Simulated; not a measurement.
# Pb on Cu(110), ontop start, 2x2 cell: work function, bands and core levels, part 4 of 4

Wanted: core-level shifts and unfolded surface bands for Pb on Cu(110), ontop start, 2x2 cell. Spin–orbit coupling is left out of the bands throughout.

DFT, PBE, plane-wave PAW, scalar-relativistic; PAW set soft_1.

So far, work function, upper face (eV): step 2 (the clean face) 4.39; step 3 (relaxing the atoms) 4.06; step 4 (layer-resolved bands, DOS and potential) 4.04.

### Step 5. A slab without images along the normal

Cutting the Coulomb interaction along the normal removes the images by another route.

input.yaml reads:

```yaml
crystal:
  lattice:
    - [7.26, 0.0, 0.0]
    - [0.0, 5.1335952314, 0.0]
    - [0.0, 0.0, 22.7835952314]
  atoms:
    - { symbol: Pb, position: [0.2503013251, 0.0, 0.6226731258] }
    - { symbol: Cu, position: [-0.029725415, 0.0, 0.551256128] }
    - { symbol: Cu, position: [0.5299657934, 0.0, 0.5512472266] }
    - { symbol: Cu, position: [0.0004428011, 0.5, 0.5537053609] }
    - { symbol: Cu, position: [0.4996641924, 0.5, 0.5536841504] }
    - { symbol: Cu, position: [0.2500102854, 0.2484258182, 0.5014242898] }
    - { symbol: Cu, position: [0.7500674379, 0.2589020023, 0.4969267061] }
    - { symbol: Cu, position: [0.2500102854, 0.7515741818, 0.5014242898] }
    - { symbol: Cu, position: [0.7500674379, 0.7410979977, 0.4969267061] }
    - { symbol: Cu, position: [0.0, 0.0, 0.441844121] }
    - { symbol: Cu, position: [0.5, 0.0, 0.441844121] }
    - { symbol: Cu, position: [0.0, 0.5, 0.441844121] }
    - { symbol: Cu, position: [0.5, 0.5, 0.441844121] }
    - { symbol: Cu, position: [0.25, 0.25, 0.38551417] }
    - { symbol: Cu, position: [0.75, 0.25, 0.38551417] }
    - { symbol: Cu, position: [0.25, 0.75, 0.38551417] }
    - { symbol: Cu, position: [0.75, 0.75, 0.38551417] }
    - { symbol: Cu, position: [0.0, 0.0, 0.329184219] }
    - { symbol: Cu, position: [0.5, 0.0, 0.329184219] }
    - { symbol: Cu, position: [0.0, 0.5, 0.329184219] }
    - { symbol: Cu, position: [0.5, 0.5, 0.329184219] }
  periodic: [true, true, false]
kpoints:
  mp_grid: { grid: [6, 8, 1] }
scf:
  occupations: { method: fermi_dirac, width: 0.05 }
  n_extra_bands: 20
hamiltonian:
  xc: pbe
  pseudopotentials: { kind: paw, paw: { folder: soft_1 } }
output:
  forces: true
  write_potential: true
  volumetric_format: []
  dos:
    projected:
      site_lists:
        adsorbate: [0]
        layer_1: [1, 2, 3, 4]
        layer_2: [5, 6, 7, 8]
        layer_3: [9, 10, 11, 12]
        other_layers: [13, 14, 15, 16, 17, 18, 19, 20]
    de: 0.05
    e_range: [-30, 12]
    method: { smearing: { sigma: 0.15, scheme: gaussian } }
```

Started as:

```sh
$ dft run input.yaml --threads 8 --pin off --max-ram 40960MiB --backend cuda --events-out ev --progress --plain --runs-dir out
```

Numbers of over 12 decimals in the logs are rounded to 6 here.

The log of the run:

```text
Warning: crystal.periodic: the lattice vector that does not repeat stood 0.000° off the slab's normal, 22.784 Å along it as the deck builds it. The run solves the slab on a vector along the normal, 37.173 Å long, with every atom where it was (on the deck's vector they left 16.10 Å outside them, and the widest stretch free of ions among them is 1.57 Å). A fractional position that the run reports is one of the run's ce [...]
[...]
SCF 1 converged in 14 iterations: F = -144405.622879 eV  dr2 = 9.54e-8
[...]
SCF converged after 14 iterations
[...]
the weakly bound empty levels are not read free of the cell's end (no_gap_told)
```

Elapsed: 5.8 s, on 1 × NVIDIA GB200 with 8 threads of Arm Neoverse V2, shared host; peak memory 2.1 GiB.

This step gave:

| Property | Result |
| --- | --- |
| Fermi energy | -4.174 eV |

The DOS has structure finer than the step of the table below, so its rows give means over 2 eV, whole bins alone (the curve runs from -18.7 to 4.28 eV). Peaks (eV: height): total -16.7: 35.0, -2.7: 81.3, -1.6: 100; Cu 3d -2.7: 78.0, -1.6: 98.3; Cu 4s -6.0: 3.57, -5.5: 3.82, -4.4: 4.39, 1.0: 3.65; Cu 4p* 1.4: 3.09, 2.3: 4.16, 3.4: 6.25; Pb 6p -2.4: 0.616, -0.4: 1.18, 0.1: 1.39, 3.3: 0.765.

* holds the states left over by the projection beside any projected weight of its own. The DOS by E, zero at the Fermi level; means over each step; values in states/eV/cell:

```csv
E (eV),total,Cu 3d,Cu 4s,Cu 4p*,Pb 6p,Pb 6s,Pb 5d
-16,4.90,0.00635,0.00608,1.6e-4,1.5e-4,2.4e-5,4.89
-14,0,0,0,0,0,0,0
-12,0,0,0,0,0,0,0
-10,0.148,0.00312,0.0696,8.6e-4,0.00186,0.0724,6.2e-5
-8,2.07,0.0648,1.31,0.0206,0.0123,0.662,6.2e-4
-6,4.03,0.969,2.84,0.101,0.0322,0.0867,0.00106
-4,34.4,30.9,2.71,0.483,0.190,0.0597,0.00475
-2,67.3,64.5,1.75,0.514,0.465,0.0567,0.00402
0,7.78,2.32,2.97,1.40,1.06,0.0130,5.4e-4
2,6.80,0.588,2.57,3.09,0.538,0.0149,5.2e-4
```

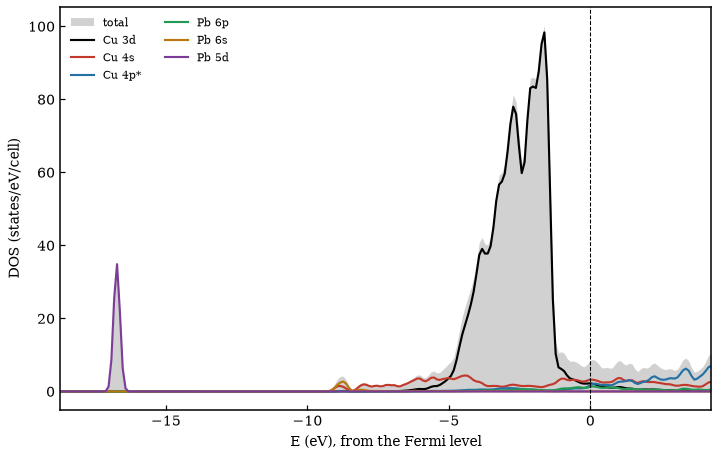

DOS, plotted against E.

The planar mean, electrostatic potential oscillates, so the rows of the table below give means over windows of 1.34 Å about each position, cut where the curve ends. Its maxima inside the range that stand out by 2 % of the span (Å: eV): 8.2: -7.38, 9.4: -7.65, 10.7: -7.21, 12.0: -8.80. Its minima: 7.6: -10.8, 8.8: -11.5, 10.1: -11.5, 11.4: -11.4, 12.5: -11.2.

From the Fermi level. Planar mean, electrostatic potential against z; means over each step:

```csv
z (Å),"planar mean, electrostatic potential (eV)"
0.67,4.30
2.01,4.30
3.35,4.30
4.69,4.27
6.03,3.34
7.37,-7.38
8.71,-9.38
10.05,-9.40
11.39,-9.66
12.73,-8.09
14.07,-0.530
15.41,2.98
16.75,4.01
18.09,4.04
19.43,4.05
20.77,4.05
22.11,4.05
23.45,4.05
24.79,4.05
26.13,4.05
27.47,4.05
28.81,4.08
30.15,4.28
31.49,4.30
32.83,4.30
34.17,4.30
35.51,4.30
36.85,4.30
```

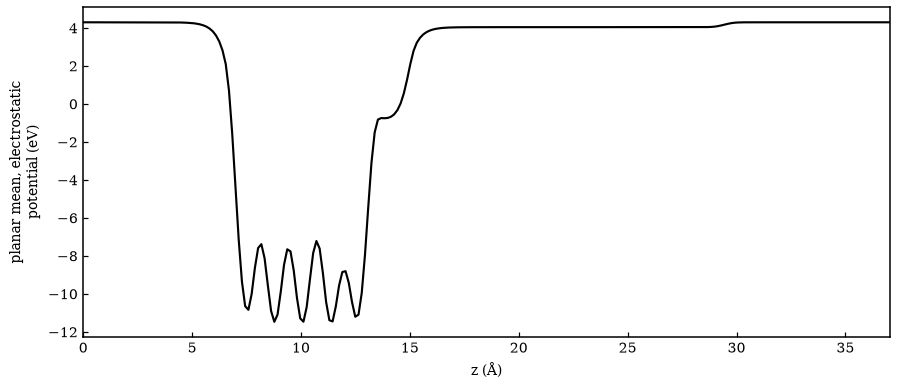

Planar mean, electrostatic potential, plotted against z.

Side by side:

```csv
quantity,this run,base run,difference
"work function, upper face (eV)",4.0454,4.0448,6.0e-4
"work function, lower face (eV)",4.3018,4.3023,-5.0e-4
DOS at the Fermi level (states/eV/cell),8.4993,8.4991,2.0e-4
```

The work function move by 0.00 eV at most against the base run, so this change doesn't matter for them.

### Step 6. Maps in the surface zone

Analysers record intensity over the zone at fixed energy, so the same weights are taken on a square grid of wave vectors.

Edit input.yaml of step 5 so:

```diff
@@ -27,3 +27,2 @@
     - { symbol: Cu, position: [0.5, 0.5, 0.329184219] }
-  periodic: [true, true, false]
 kpoints:
@@ -40,12 +39,21 @@
   volumetric_format: []
-  dos:
-    projected:
-      site_lists:
-        adsorbate: [0]
-        layer_1: [1, 2, 3, 4]
-        layer_2: [5, 6, 7, 8]
-        layer_3: [9, 10, 11, 12]
-        other_layers: [13, 14, 15, 16, 17, 18, 19, 20]
-    de: 0.05
-    e_range: [-30, 12]
-    method: { smearing: { sigma: 0.15, scheme: gaussian } }
+  eigenstates:
+    kpoints:
+      - [0.2460044, -0.2402622, 0.0]
+      - [0.4652538, -0.2402622, 0.0]
+      - [-0.3154968, -0.2402622, 0.0]
+      - [-0.0962474, -0.2402622, 0.0]
+      - [0.1230022, -0.2402622, 0.0]
+      - [0.3422516, -0.2402622, 0.0]
+      # [... 73 more points ...]
+      - [-0.2192494, 0.0, 0.0]
+      - [0.0, 0.0, 0.0]
+    e_range: [-3.0, 1.5]
+    unfold:
+      supercell_matrix: [[2, 0, 0], [0, 2, 0], [0, 0, 1]]
+      layers:
+        axis: 3
+        edges: [0.153619, 0.387339, 0.441444, 0.510414, 0.588188, 0.798237]
+efield:
+  axis: 3
+  dipole_correction: true
```

The log of the run:

```text
[...]
Crystal: 21 atoms, lattice volume = 849.142 Å³
Basis set: ecut = 420 eV, 16621 PW (Γ), exchange–correlation on 100×72×320 points (8 copies of the dense FFT grid, shifted against one another)
Bands: 217, of which v1, the nominal top of the filled ones, is band 197 counted from 1 (196 counted from 0)
Symmetry: 2 space group operations
[...]
k-points: 20 of 48 (time reversal used)
[...]
SCF iter   1: F=—  HF=-144421.399584 eV  |F-HF|=—  |Δ(HF+E_count)|=         —  Δρ=1.31e-1  dr2=9.05e1  ethr=3.10e-3  p=0.000 e·Å  D=3.34e-6 V/Å  ΔV_dip=-0.00 eV  dr2_dipole=3.72e-1  V_vac-E_F(+/−)=4.39/4.39 eV  ⟨swp⟩=7.7  Hψ=18808  notcnv=0  defer=28
[...]
SCF iter   6: F=—  HF=-144405.621808 eV  |F-HF|=—  |Δ(HF+E_count)|=   2.05e-2  Δρ=1.94e-3  dr2=2.06e-2  ethr=1.58e-5  p=0.043 e·Å  D=9.09e-3 V/Å  ΔV_dip=-0.21 eV  dr2_dipole=4.34e-7  V_vac-E_F(+/−)=4.13/4.33 eV  ⟨swp⟩=2.0  Hψ=6612  notcnv=0  defer=174
[...]
SCF 1 converged in 15 iterations: F = -144405.622905 eV  dr2 = 6.64e-8
[...]
SCF converged after 15 iterations
[...]
```

Elapsed: 15 s, on 1 × NVIDIA GB200 with 8 threads; peak memory 6.4 GiB; 77 s of CPU time.

This step gave:

| Property | Result |
| --- | --- |
| Fermi energy | 2.090 eV |

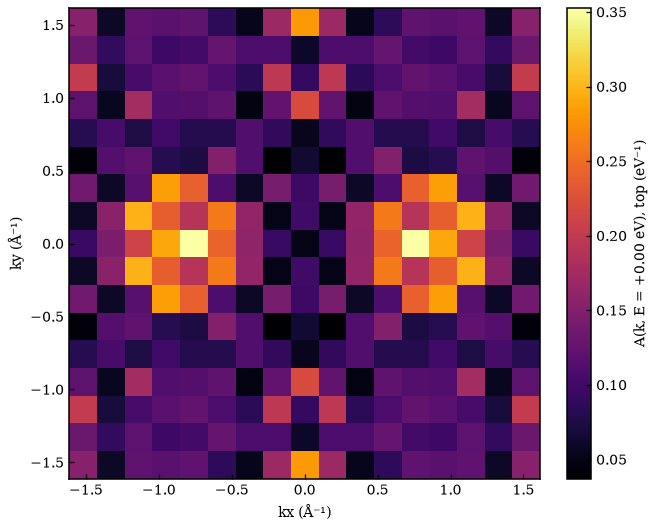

A(k, E = +0.00 eV), top over kx and ky. Zero: Fermi level; centre [0, 0, 0]; axes [1, 0, 0], [0, 1, 0].

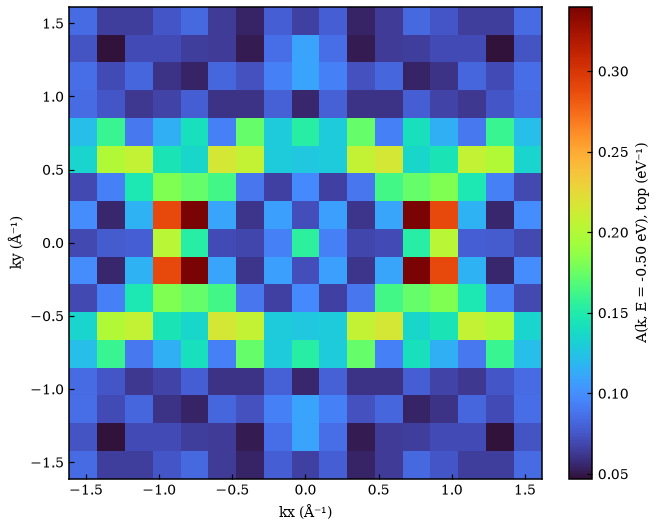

A(k, E = -0.50 eV), top over kx and ky. Zero: Fermi level; centre [0, 0, 0]; axes [1, 0, 0], [0, 1, 0].

Levels are drawn here with a half width of 0.15 eV, so heights of A(k,E) don't compare between steps with other widths.

In the map at +0.00 eV the intensity peaks 0.76 Å⁻¹ from the map's centre (the map runs past the first zone), and 43 % of the points pass 30 % of that peak; the grid step of 0.19 Å⁻¹ is coarse against sharp contours.

### Step 7. What came out

* work function: 4.04 eV (other face 4.30 eV)
* change from the clean face: -0.34 eV
* Cu 3d centre of the filled part above −10 eV, from the plotted curve, layer 1: -2.52 eV
* Cu 3d centre of the filled part above −10 eV, from the plotted curve, layer 3: -2.81 eV

The Fermi level of Pb on Cu(110), ontop start, 2x2 cell lies 4.04 eV (other face 4.30 eV) below the vacuum, a change of -0.34 eV from the clean face. Only the strongest levels a point were stored, too few to count surface states. The group slid 1.8 Å sideways from its starting site. After relaxation Pb1 stands 1.60 Å above the top layer, bonded to 8 Cu atoms at 2.60 to 3.51 Å. The bare lower face differs from the lower face of the clean 1×1 slab by 0.05 eV, a measure of the error from mesh and slab. A full set of core levels wasn't obtained in this session. At 21.2 eV the valence spectrum has its highest listed peaks within 10.8 eV at 1.8 eV (Cu 3d) and 2.7 eV (Cu 3d). At 1486.7 eV the valence spectrum has its highest listed peaks within 13 eV at 1.8 eV (Cu 3d) and 2.7 eV (Cu 3d), and the deeper Pb 5d line at 16.8 eV is higher still (without the spin–orbit splitting that a measurement shows). The shell named is the one with most of the intensity, cross sections included, not always the one with most states there. In the main run, from 1486.7 eV towards hard X-rays the Cu 4s share grows by 8 points, as its cross section falls more slowly with photon energy than those of the shells it gains on. With Coulomb interaction cut along the normal, the work function stays within 0.02 eV. Semilocal functionals put filled localised shells such as Pb 5d too near the top of the filled states. Spin–orbit coupling is left out, which matters for the heavy atoms here. The slab's own atoms span 5.1 Å, so bulk bands appear as a few quantum-well levels, and states of the two faces can mix.

[Logs are printed without paths, hosts, clocks, repeated set-up lines and the standing remarks that a program may print on its own settings, such as how far it seeks lower states.]

[Hosts, paths, dates, database ids (printed as entryN), source tags and the programs' standing remarks are cut or masked in the printed files.]

[Maps of the electrostatic potential energy from the program leave out the sawtooth potential of an applied field or a dipole correction, so their vacuum need not be flat; work functions include it.]
